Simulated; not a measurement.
## Is NbZnIn in the AlB2 type a stable metal?

The plan: relax NbZnIn in the AlB2 type, check its phonons, and, if the lattice is stable, compute its Eliashberg function and ρ(T).

Calculated with an electronic-structure code; DFT PBE, scalar-relativistic, plane waves, PAW.

The structure was built from a prototype and need not be the compound's stable phase.

**1. Starting point**

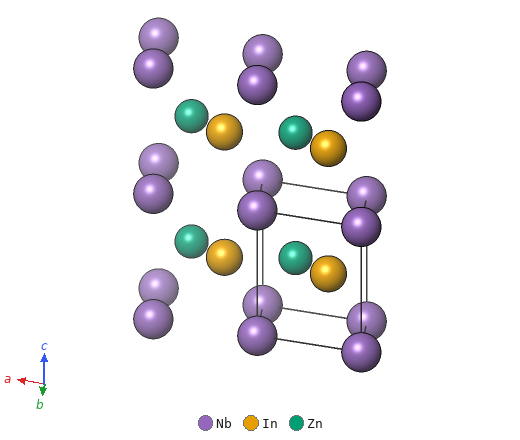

The starting structure, seen from a free direction (niobium purple, indium orange, zinc teal). 2×1×2 cells are drawn. Some periodic images of atoms are drawn too.

**2. Relaxing cell and atoms**

The structure is brought to rest under this functional.

input.yaml reads:

```yaml
crystal:
  lattice:
    - [4.02273, 0.0, 0.0]
    - [-2.01136, 3.48378, 0.0]
    - [0.0, 0.0, 4.22386]
  atoms:
    - { symbol: Nb, position: [0.0, 0.0, 0.0] }
    - { symbol: In, position: [0.33333333, 0.66666667, 0.5] }
    - { symbol: Zn, position: [0.66666667, 0.33333333, 0.5] }
kpoints:
  mp_grid: { grid: [9, 9, 8] }
hamiltonian:
  xc: pbe
scf:
  occupations: { method: gaussian, width: 0.1 }
output:
  forces: true
  stress: true
  eigenvalues: true
relax:
  adjacent_minimum: "off"
  f_tol: 0.005
  max_steps: 80
  cell: { stress_tol: 0.05 }
```

Command:

```console
$ dft run input.yaml --threads 4 --pin off --max-ram 10240MiB --backend cpu --events-out ev --progress --plain --runs-dir out
```

Numbers of over 12 decimals in the logs are rounded to 6 here.

The program printed:

```text
Engine: dft, aarch64-unknown-linux-gnu
Pseudopotentials: kind: paw
Pseudopotential: Nb, paw, valence charge 13, recommended cutoff 420 eV (normal), Nb.paw
Pseudopotential: In, paw, valence charge 13, recommended cutoff 420 eV (normal), In.paw
Pseudopotential: Zn, paw, valence charge 12, recommended cutoff 420 eV (normal), Zn.paw
Functional definition: PBE
  parameter kappa = 0.804
  parameter beta = 0.066725
  exchange = pbe_x(kappa = kappa, mu = beta*pi^2/3)
  correlation = pbe_c(beta = beta)
Crystal: 3 atoms, lattice volume = 59.194 Å³
Basis set: ecut = 420 eV, 1167 PW (Γ), exchange–correlation on 54×54×60 points (8 copies of the dense FFT grid, shifted against one another)
Bands: 23, of which v1, the nominal top of the filled ones, is band 19 counted from 1 (18 counted from 0)
Symmetry: 12 space group operations
Space group: P-6m2 (ITA 187), of the structure as read, at distance tolerance 3.9e-5 Å
k-points: 60 of 648 (time reversal used)
Non-local potential: Nb, projectors of the file, l = 0: 3, l = 1: 2, l = 2: 2, l = 3: 1
Non-local potential: In, projectors of the file, l = 0: 2, l = 1: 2, l = 2: 2, l = 3: 2
Non-local potential: Zn, projectors of the file, l = 0: 2, l = 1: 2, l = 2: 3, l = 3: 1
PAW form: soft (Blöchl's): semilocal exchange-correlation on the pseudo side does not see the compensation charge
PAW one-centre angular grid: Nb, 590 points (default); XC on 64 Gauss nodes
PAW one-centre angular grid: In, 590 points (default); XC on 64 Gauss nodes
PAW one-centre angular grid: Zn, 590 points (default); XC on 64 Gauss nodes
Initial density: superposition of atomic densities (neutral atoms: chi_scale 0, normalization atom), corrected by the library's trained network
Initial wavefunctions: pseudopotential atomic-orbital guess
Functional: x = pbe(κ = 0.804, μ = 0.219515), c = pbe(β = 0.066725)
SCF iter   1: F=—  HF=-13467.098660 eV  |F-HF|=—  |Δ(HF+E_count)|=         —  Δρ=3.94e-3  dr2=2.16e-2  ethr=1.77e-3  ⟨swp⟩=5.9  Hψ=6569  notcnv=0
preconditioner: auto → Kerker (q_TF=auto, 2.534 Å⁻¹)  [metal: Δε(μ)=0.024 eV  Ē_g=10.266 eV  σ=0.100 eV  W_gap=0.14  n_scr=20 (ndim 8)  ℏωp=26.4 eV  f_vac=0.000  D(μ)=0.88/eV (n_scr^D=2)]
SCF iter   2: F=—  HF=-13467.094970 eV  |F-HF|=—  |Δ(HF+E_count)|=   3.69e-3  Δρ=1.65e-3  dr2=2.59e-3  ethr=5.68e-5  ⟨swp⟩=1.1  Hψ=1868  notcnv=0
SCF iter   3: F=—  HF=-13467.094540 eV  |F-HF|=—  |Δ(HF+E_count)|=   4.30e-4  Δρ=6.48e-4  dr2=4.17e-4  ethr=6.81e-6  ⟨swp⟩=2.0  Hψ=1926  notcnv=0
SCF iter   4: F=—  HF=-13467.094486 eV  |F-HF|=—  |Δ(HF+E_count)|=   5.44e-5  Δρ=5.87e-4  dr2=1.46e-4  ethr=1.10e-6  ⟨swp⟩=2.0  Hψ=1972  notcnv=0
SCF iter   5: F=—  HF=-13467.094414 eV  |F-HF|=—  |Δ(HF+E_count)|=   7.15e-5  Δρ=1.20e-4  dr2=1.88e-5  ethr=3.85e-7  ⟨swp⟩=2.0  Hψ=1931  notcnv=0
SCF iter   6: F=—  HF=-13467.094422 eV  |F-HF|=—  |Δ(HF+E_count)|=   7.47e-6  Δρ=4.42e-5  dr2=1.80e-6  ethr=4.94e-8  ⟨swp⟩=2.0  Hψ=1794  notcnv=0
SCF iter   7: F=-13467.094422 eV  HF=-13467.094422 eV  |F-HF|=2.47e-8  |Δ(HF+E_count)|=   2.40e-7  Δρ=1.01e-5  dr2=8.32e-8  ethr=2.63e-10  ⟨swp⟩=3.6  Hψ=5662  notcnv=0
SCF 1 converged in 7 iterations: F = -13467.094422 eV  dr2 = 8.32e-8
  greatest PAW one-centre occupation: 0.998 electrons in one spin orbital (limit 2), on the Nb atom at site 0 (counted from 0), in its partial waves of l = 0
relax step   1: F+E_penalty+E_count = -13467.09442153 eV  Δ(F+E_penalty+E_count) = +0.000e0 eV  max|allowed force component| = 1.483e-16 eV/Å  Δτ_max = 0.0000 Å  P = +2.988 GPa  Ω = 59.194 Å³  (7 SCF iters, dr2 threshold 1.00e-7 eV, accepted)
Crystal: 3 atoms, lattice volume = 58.891 Å³
Basis set: ecut = 420 eV, 1165 PW (Γ), exchange–correlation on 54×54×60 points (8 copies of the dense FFT grid, shifted against one another)
Initial density: handed on by an earlier stage of this run
Initial wavefunctions: those handed on with the density
iter 1 solved again at ethr=3.87e-5 eV; its pass at ethr=3.10e-3 eV (dr2=1.47e-2 eV) is discarded
SCF iter   1: F=—  HF=-13467.613289 eV  |F-HF|=—  |Δ(HF+E_count)|=         —  Δρ=4.13e-3  dr2=1.51e-2  ethr=3.87e-5  ⟨swp⟩=2.0  Hψ=9306  notcnv=0
preconditioner: auto → Kerker (q_TF=auto, 2.536 Å⁻¹)  [metal: Δε(μ)=0.022 eV  Ē_g=10.144 eV  σ=0.100 eV  W_gap=0.12  n_scr=20 (ndim 8)  ℏωp=26.5 eV  f_vac=0.000  D(μ)=0.95/eV (n_scr^D=2)]
SCF iter   2: F=—  HF=-13467.610619 eV  |F-HF|=—  |Δ(HF+E_count)|=   2.67e-3  Δρ=2.32e-3  dr2=4.64e-3  ethr=3.87e-5  ⟨swp⟩=2.0  Hψ=1462  notcnv=0
SCF iter   3: F=—  HF=-13467.609651 eV  |F-HF|=—  |Δ(HF+E_count)|=   9.68e-4  Δρ=1.12e-3  dr2=9.68e-4  ethr=1.22e-5  ⟨swp⟩=2.1  Hψ=2099  notcnv=0
SCF iter   4: F=—  HF=-13467.609380 eV  |F-HF|=—  |Δ(HF+E_count)|=   2.70e-4  Δρ=7.79e-4  dr2=2.94e-4  ethr=2.55e-6  ⟨swp⟩=3.2  Hψ=2506  notcnv=0
SCF iter   5: F=—  HF=-13467.609262 eV  |F-HF|=—  |Δ(HF+E_count)|=   1.19e-4  Δρ=1.86e-4  dr2=2.60e-5  ethr=7.74e-7  ⟨swp⟩=2.0  Hψ=1964  notcnv=0
SCF iter   6: F=—  HF=-13467.609255 eV  |F-HF|=—  |Δ(HF+E_count)|=   6.52e-6  Δρ=4.31e-5  dr2=1.39e-6  ethr=6.85e-8  ⟨swp⟩=2.1  Hψ=2195  notcnv=0
SCF iter   7: F=-13467.609255 eV  HF=-13467.609255 eV  |F-HF|=1.20e-7  |Δ(HF+E_count)|=   2.82e-9  Δρ=1.35e-5  dr2=1.24e-7  ethr=7.89e-10  ⟨swp⟩=7.3  Hψ=7442  notcnv=0
SCF 2 converged in 7 iterations: F = -13467.609255 eV  dr2 = 1.24e-7
relax step   2: F+E_penalty+E_count = -13467.60925530 eV  Δ(F+E_penalty+E_count) = -5.148e-1 eV  max|allowed force component| = 1.735e-16 eV/Å  Δτ_max = 0.0000 Å  P = +0.413 GPa  Ω = 58.891 Å³  energy of the carried Pulay correction = +6.803e-5 eV  (7 SCF iters, dr2 threshold 3.00e-7 eV, accepted)
Crystal: 3 atoms, lattice volume = 57.651 Å³
Basis set: ecut = 420 eV, 1147 PW (Γ), exchange–correlation on 54×54×60 points (8 copies of the dense FFT grid, shifted against one another)
iter 1 solved again at ethr=4.64e-5 eV; its pass at ethr=3.10e-3 eV (dr2=1.76e-2 eV) is discarded
SCF iter   1: F=—  HF=-13467.970269 eV  |F-HF|=—  |Δ(HF+E_count)|=         —  Δρ=4.12e-3  dr2=1.77e-2  ethr=4.64e-5  ⟨swp⟩=2.0  Hψ=10400  notcnv=0
preconditioner: auto → Kerker (q_TF=auto, 2.545 Å⁻¹)  [metal: Δε(μ)=0.043 eV  Ē_g=10.207 eV  σ=0.100 eV  W_gap=0.24  n_scr=20 (ndim 8)  ℏωp=26.8 eV  f_vac=0.000  D(μ)=1.03/eV (n_scr^D=8)]
SCF iter   2: F=—  HF=-13467.967183 eV  |F-HF|=—  |Δ(HF+E_count)|=   3.09e-3  Δρ=2.43e-3  dr2=5.68e-3  ethr=4.64e-5  ⟨swp⟩=2.0  Hψ=1799  notcnv=0
SCF iter   3: F=—  HF=-13467.966237 eV  |F-HF|=—  |Δ(HF+E_count)|=   9.46e-4  Δρ=1.65e-3  dr2=1.69e-3  ethr=1.49e-5  ⟨swp⟩=2.1  Hψ=2087  notcnv=0
[...]
[... from here on, the SCF cycles and remarks between the steps are left out ...]
relax step   4: F+E_penalty+E_count = -13468.23059260 eV  Δ(F+E_penalty+E_count) = -2.652e-1 eV  max|allowed force component| = 1.746e-16 eV/Å  Δτ_max = 0.0000 Å  P = +0.615 GPa  Ω = 56.367 Å³  energy of the carried Pulay correction = +1.044e-3 eV  (8 SCF iters, dr2 threshold 3.00e-7 eV, accepted)
relax step   5: F+E_penalty+E_count = -13468.43119811 eV  Δ(F+E_penalty+E_count) = -2.006e-1 eV  max|allowed force component| = 1.126e-16 eV/Å  Δτ_max = 0.0000 Å  P = +1.209 GPa  Ω = 55.226 Å³  energy of the carried Pulay correction = +1.495e-3 eV  (8 SCF iters, dr2 threshold 3.00e-7 eV, accepted)
relax step   6: F+E_penalty+E_count = -13468.61029693 eV  Δ(F+E_penalty+E_count) = -1.791e-1 eV  max|allowed force component| = 1.766e-16 eV/Å  Δτ_max = 0.0000 Å  P = +1.256 GPa  Ω = 54.489 Å³  energy of the carried Pulay correction = +1.769e-3 eV  (7 SCF iters, dr2 threshold 3.00e-7 eV, accepted)
relax step   7: F+E_penalty+E_count = -13468.71055535 eV  Δ(F+E_penalty+E_count) = -1.003e-1 eV  max|allowed force component| = 9.560e-17 eV/Å  Δτ_max = 0.0000 Å  P = +1.939 GPa  Ω = 53.732 Å³  energy of the carried Pulay correction = +2.056e-3 eV  (6 SCF iters, dr2 threshold 3.00e-7 eV, accepted)
relax step   8: F+E_penalty+E_count = -13468.71521641 eV  Δ(F+E_penalty+E_count) = -4.661e-3 eV  max|allowed force component| = 7.556e-17 eV/Å  Δτ_max = 0.0000 Å  P = -0.019 GPa  Ω = 54.589 Å³  energy of the carried Pulay correction = +1.667e-3 eV  (6 SCF iters, dr2 threshold 3.00e-7 eV, accepted)
relax step   9: F+E_penalty+E_count = -13468.71528848 eV  Δ(F+E_penalty+E_count) = -7.207e-5 eV  max|allowed force component| = 6.168e-17 eV/Å  Δτ_max = 0.0000 Å  P = -0.002 GPa  Ω = 54.576 Å³  energy of the carried Pulay correction = +1.671e-3 eV  (6 SCF iters, dr2 threshold 1.12e-7 eV, accepted)
relax step  10: F+E_penalty+E_count = -13468.72631727 eV  Δ(F+E_penalty+E_count) = -1.103e-2 eV  max|allowed force component| = 6.708e-17 eV/Å  Δτ_max = 0.0000 Å  P = +0.333 GPa  Ω = 54.576 Å³  stress off target by 5.26e-1 GPa  SCF on the basis re-selected at this cell (its energy is not comparable with the rows above)  (7 SCF iters)
relax step  11: F+E_penalty+E_count = -13468.72668498 eV  Δ(F+E_penalty+E_count) = -3.677e-4 eV  max|allowed force component| = 1.218e-16 eV/Å  Δτ_max = 0.0000 Å  P = +0.025 GPa  Ω = 54.720 Å³  energy of the carried Pulay correction = -6.483e-5 eV  (6 SCF iters, dr2 threshold 3.00e-7 eV, accepted)
iter 1 solved again at ethr=1.82e-8 eV; its pass at ethr=3.10e-3 eV (dr2=6.92e-6 eV) is discarded
SCF iter   1: F=—  HF=-13468.726733 eV  |F-HF|=—  |Δ(HF+E_count)|=         —  Δρ=8.75e-5  dr2=8.97e-8  ethr=1.82e-8  ⟨swp⟩=3.1  Hψ=10188  notcnv=0
preconditioner: auto → none  [metal: Δε(μ)=0.024 eV  Ē_g=10.421 eV  σ=0.100 eV  W_gap=0.14  n_scr=8 (ndim 8)  ℏωp=27.5 eV  f_vac=0.000  D(μ)=3.19/eV (n_scr^D=32)]
SCF iter   2: F=—  HF=-13468.726745 eV  |F-HF|=—  |Δ(HF+E_count)|=   1.18e-5  Δρ=4.39e-5  dr2=2.57e-8  ethr=2.36e-10  ⟨swp⟩=2.0  Hψ=1760  notcnv=0
SCF iter   3: F=—  HF=-13468.726748 eV  |F-HF|=—  |Δ(HF+E_count)|=   3.23e-6  Δρ=6.25e-6  dr2=7.80e-9  ethr=6.78e-11  ⟨swp⟩=2.0  Hψ=1747  notcnv=0
iter 4 did not close the SCF: its close was put off for the readings that it lacked (scf_convergence_deferred on its scf_iter line)
SCF iter   4: F=-13468.726748 eV  HF=-13468.726748 eV  |F-HF|=5.64e-10  |Δ(HF+E_count)|=   2.41e-8  Δρ=5.97e-7  dr2=1.51e-11  ethr=2.05e-11  ⟨swp⟩=2.0  Hψ=1895  notcnv=0
iter 5 did not close the SCF: its close was put off for the readings that it lacked (scf_convergence_deferred on its scf_iter line)
SCF iter   5: F=-13468.726748 eV  HF=-13468.726748 eV  |F-HF|=2.73e-11  |Δ(HF+E_count)|=  5.51e-10  Δρ=1.46e-7  dr2=1.43e-12  ethr=1.00e-12  ⟨swp⟩=1.0  Hψ=1380  notcnv=0
iter 6 did not close the SCF: its close was put off for the readings that it lacked (scf_convergence_deferred on its scf_iter line)
SCF iter   6: F=-13468.726748 eV  HF=-13468.726748 eV  |F-HF|=1.82e-12  |Δ(HF+E_count)|=  2.91e-11  Δρ=1.34e-8  dr2=4.52e-14  ethr=1.00e-12  ⟨swp⟩=1.0  Hψ=1380  notcnv=0
iter 7 did not close the SCF: its close was put off for the readings that it lacked (scf_convergence_deferred on its scf_iter line)
SCF iter   7: F=-13468.726748 eV  HF=-13468.726748 eV  |F-HF|=1.09e-11  |Δ(HF+E_count)|=  5.46e-12  Δρ=3.09e-9  dr2=3.59e-15  ethr=1.00e-12  ⟨swp⟩=1.0  Hψ=1380  notcnv=0
SCF iter   8: F=-13468.726748 eV  HF=-13468.726748 eV  |F-HF|=3.64e-12  |Δ(HF+E_count)|=  3.64e-12  Δρ=7.09e-10  dr2=1.04e-16  ethr=1.00e-12  ⟨swp⟩=2.6  Hψ=4213  notcnv=0
SCF 12 converged in 8 iterations: F = -13468.726748 eV  dr2 = 1.04e-16
relax step  12: F+E_penalty+E_count = -13468.72674798 eV  Δ(F+E_penalty+E_count) = -6.300e-5 eV  max|allowed force component| = 1.311e-16 eV/Å  Δτ_max = 0.0000 Å  P = +0.025 GPa  Ω = 54.720 Å³  stress off target by 4.61e-2 GPa  SCF on the basis re-selected at this cell (its energy is not comparable with the rows above)  (8 SCF iters)
basis re-selected at this cell: Δ(F+E_penalty+E_count) = -6.300e-5 eV, ΔP = -0.000 GPa vs the last step (what re-selecting the basis moved, of the pressure what is left beyond the Pulay correction that the steps carried, after the strain that the cell walked since its last selection, with what the two solves' SCF thresholds leave and, on support functions, any second-order correction that the steps lacked; it is no m [...]
SCF converged after 8 iterations
Free energy (F): -13468.726748 eV
Harris-Foulkes:  -13468.726748 eV  (|F-HF|=3.64e-12)
Internal energy: -13468.710781 eV  (E = F + TS)
E sigma→0 (E₀):  -13468.718764 eV
Entropy (-TS):   -0.015967 eV (-5.322 meV/atom)
Fermi energy:    14.192566 eV
--- Per-component energies (eV) ---
  E_band       = -8.287384
  E_kinetic    = 768.111257
  E_local      = -3210.637834  (includes V_loc(G=0)·N_el)
  E_nonlocal   = 1097.264430
  E_hartree    = 1252.102601
  E_xc         = -528.592514
  E_vxc        = -365.130367  (∫ρ·V_xc dr)
  E_paw        = -9052.921045  (= ΣΔE_a)
  E_vpaw       = -802.099755  (= ΣTr[D̂ρ^β])
  E_aug_tail   = -0.000316  (compensation charges beyond the density's cutoff)
  E_ewald      = -3794.037359
  E_smearing   = -0.015967  (= −TS)
  E_closure    = -0.000000  (closes the sum)
  Σ components = -13468.726748   (vs F -13468.726748, Δ=0.00e0)
--- Forces (eV/Å), atoms counted from 1 ---
  atom   1  Nb     0.00000000    -0.00000000     0.00000000
  atom   2  In     0.00000000    -0.00000000     0.00000000
  atom   3  Zn    -0.00000000     0.00000000     0.00000000
  max |Σ_I F_I| component: 6.94e-17 eV/Å
--- Stress (GPa, compression-positive) ---
        0.046052      -0.000000       0.000000
       -0.000000       0.046052       0.000000
        0.000000       0.000000      -0.017055
  P = ⅓ Tr σ = 0.0250 GPa (0.250 kbar)
--- Band table (eV; the first three rows and the last of 60) ---
  k-point 0: bands = [... 15 lower, 11.4529, 11.4529, 12.3778, 14.3841, 16.1959, 16.1959, 16.8562, 16.8562]
  k-point 1: bands = [... 15 lower, 11.7351, 11.7351, 12.7585, 14.5840, 15.0343, 15.0343, 18.1481, 18.1481]
  k-point 2: bands = [... 15 lower, 12.5166, 12.5166, 13.1419, 13.8697, 13.8697, 15.2092, 16.8504, 18.6142]
  k-point 59: bands = [... 15 lower, 9.9548, 11.6549, 12.5754, 13.2330, 15.1756, 16.1755, 16.2398, 16.4847]
--- Relaxed structure (10 steps of the walk, 10 accepted, 2 SCFs on fresh bases) ---
  F+E_penalty+E_count = -13468.72674798 eV   max|allowed force component| = 1.311e-16 eV/Å   (the final SCF, on the basis selected at the relaxed cell)
  cell:  # Å, volume = 54.7199 Å³
    - [4.580834, -3.2872554330557007e-6, 0.0]
    - [-2.290414, 3.967120, 0.0]
    - [0.0, 0.0, 3.011100]
  atoms:
    - { symbol: Nb, position: [0, 0, 0.0] }
    - { symbol: In, position: [0.333333, 0.666667, 0.5] }
    - { symbol: Zn, position: [0.666667, 0.333333, 0.5] }
```

It took 28 s on 4 threads of Arm Neoverse V2, shared host; peak memory 0.47 GiB; 1.8 min of CPU time.

Relaxation path:

```
step  energy less that of the first step (eV)  largest force component (eV/Å)  pressure (GPa)  volume (Å³)
   1                                   0.0000                          0.0000            2.99        59.19
   2                                  -0.5148                          0.0000            0.41        58.89
   3                                  -0.8710                          0.0000            0.26        57.65
   4                                  -1.1362                          0.0000            0.62        56.37
   5                                  -1.3368                          0.0000            1.21        55.23
   6                                  -1.5159                          0.0000            1.26        54.49
   7                                  -1.6161                          0.0000            1.94        53.73
   8                                  -1.6208                          0.0000           -0.02        54.59
   9                                  -1.6209                          0.0000            0.00        54.58
 10*                                  -1.6319                          0.0000            0.33        54.58
  11                                  -1.6323                          0.0000            0.03        54.72
 12*                                  -1.6323                          0.0000            0.03        54.72
```

Relaxation steps marked * repeat the geometry before them on a plane-wave basis chosen anew for their cell, so energy and pressure can jump there.

The run keeps the 12 symmetry operations that it works with, so distortions that break them were not tested.

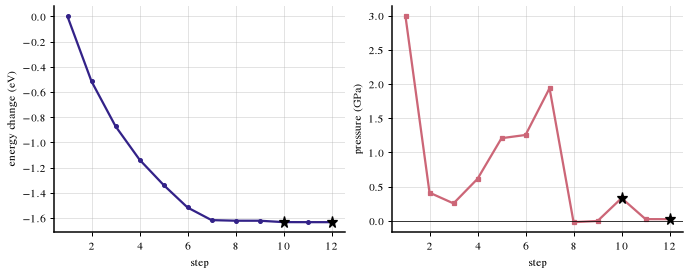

Energy and pressure along the relaxation. Stars mark steps on a basis chosen anew.

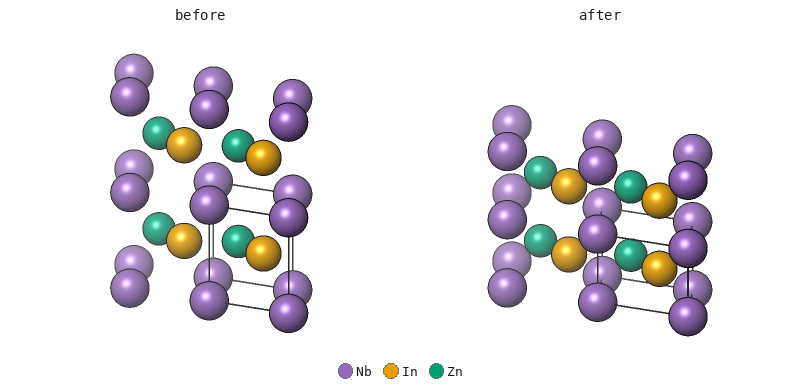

Before and after, at one scale.

```
     cell as run  before  after   change
           a (Å)   4.023  4.581  +13.9 %
           b (Å)   4.023  4.581  +13.9 %
           c (Å)   4.224  3.011  -28.7 %
volume (Å³/atom)   19.73  18.24   -7.6 %
```

Final coordinates:

```xyz
3
Lattice="4.5808 0.0000 0.0000 -2.2904 3.9671 0.0000 0.0000 0.0000 3.0111" Properties=species:S:1:pos:R:3 pbc="T T T"
Nb    0.0000    0.0000    0.0000
In    0.0000    2.6447    1.5056
Zn    2.2904    1.3224    1.5056
```

This step gave:

| Item | Value |
| --- | --- |
| pressure | 0.02502 GPa |
| volume per atom | 18.24 Å³ |
| metallic on mesh | yes |
| gap on the k-mesh | 0 eV |

The largest force is now zero by symmetry and the largest stress component 0.046 GPa.

**3. Relaxing tightly for phonons**

No force is left; the cell is relaxed once more with another smearing and tight thresholds.

input.yaml reads:

```yaml
crystal:
  lattice:
    - [4.5808340826, -3.2873e-06, 0.0]
    - [-2.2904141944, 3.9671203297, 0.0]
    - [0.0, 0.0, 3.011100151]
  atoms:
    - { symbol: Nb, position: [0.0, 0.0, 0.0] }
    - { symbol: In, position: [0.3333333333, 0.6666666667, 0.5] }
    - { symbol: Zn, position: [0.6666666667, 0.3333333333, 0.5] }
kpoints:
  mp_grid: { grid: [6, 6, 10] }
hamiltonian:
  xc: pbe
scf:
  occupations: { method: methfessel_paxton, width: 0.2 }
output:
  forces: true
  stress: true
  eigenvalues: true
relax:
  adjacent_minimum: "off"
  f_tol: 0.001
  max_steps: 60
  cell: { stress_tol: 0.01 }
```

The program printed:

```text
[the first part of the log is left out]
  E_vxc        = -365.113143  (∫ρ·V_xc dr)
  E_paw        = -9052.911444  (= ΣΔE_a)
  E_vpaw       = -802.081742  (= ΣTr[D̂ρ^β])
  E_aug_tail   = -0.000308  (compensation charges beyond the density's cutoff)
  E_ewald      = -3793.060286
  E_smearing   = -0.004197  (= −TS)
  E_closure    = -0.000000  (closes the sum)
  Σ components = -13468.713506   (vs F -13468.713506, Δ=0.00e0)
[...]
--- Stress (GPa, compression-positive) ---
        0.003412      -0.000000      -0.000000
       -0.000000       0.003412      -0.000000
       -0.000000      -0.000000      -0.001392
  P = ⅓ Tr σ = 0.0018 GPa (0.018 kbar)
--- Band table (eV; the first three rows and the last of 42) ---
[...]
--- Relaxed structure (4 steps of the walk, 4 accepted, 1 SCFs on fresh bases) ---
[...]
cell:  # Å, volume = 54.7467 Å³
    - [4.576764, -3.28438758606459e-6, 1.1717132943149413e-19]
    - [-2.288379, 3.963595, 0]
    - [0, 0, 3.017938]
  atoms:
    - { symbol: Nb, position: [0, 0, 0] }
    - { symbol: In, position: [0.333333, 0.666667, 0.500000] }
    - { symbol: Zn, position: [0.666667, 0.333333, 0.500000] }
```

Elapsed: 6.7 s, on 4 threads; peak memory 0.45 GiB.

Relaxation path:

```
step  energy less that of the first step (eV)  largest force component (eV/Å)  pressure (GPa)  volume (Å³)
   1                                   0.0000                          0.0000            0.06        54.72
   2                                   0.0000                          0.0000           -0.22        54.85
   3                                  -0.0002                          0.0000            0.04        54.73
   4                                  -0.0001                          0.0000            0.00        54.75
   5                                  -0.0002                          0.0000            0.00        54.75
```

The log counts 1 steps on a newly chosen plane-wave basis, not all of them marked here; energy and pressure can jump at such steps.

```
conventional cell, symmetrised  before  after  change
                         a (Å)   4.581  4.577  -0.1 %
                         b (Å)   4.581  4.577  -0.1 %
                         c (Å)   3.011  3.018  +0.2 %
              volume (Å³/atom)   18.24  18.25  +0.0 %
```

Final coordinates:

```cif
data_structure
_symmetry_space_group_name_H-M 'P 1'
_symmetry_Int_Tables_number 1
_cell_length_a 4.5768
_cell_length_b 4.5768
_cell_length_c 3.0179
_cell_angle_alpha 90.000
_cell_angle_beta 90.000
_cell_angle_gamma 120.000
_cell_volume 54.75
loop_
_atom_site_label
_atom_site_type_symbol
_atom_site_fract_x
_atom_site_fract_y
_atom_site_fract_z
_atom_site_occupancy
Nb1 Nb 0.00000 0.00000 0.00000 1
In2 In 0.33333 0.66667 0.50000 1
Zn3 Zn 0.66667 0.33333 0.50000 1
```

Numbers from this step:

| Property | Result |
| --- | --- |
| pressure | 0.001811 GPa |
| volume per atom | 18.25 Å³ |

The largest force is now zero by symmetry and the largest stress component 0.0034 GPa, small enough for phonons.

(Part 1 of 3 ends here.)

[Logs are printed without paths, hosts, clocks, repeated set-up lines and the standing remarks that a program may print on its own settings, such as how far it seeks lower states.]

[Hosts, paths, dates, database ids (printed as entryN), source tags and the programs' standing remarks are cut or masked in the printed files.]
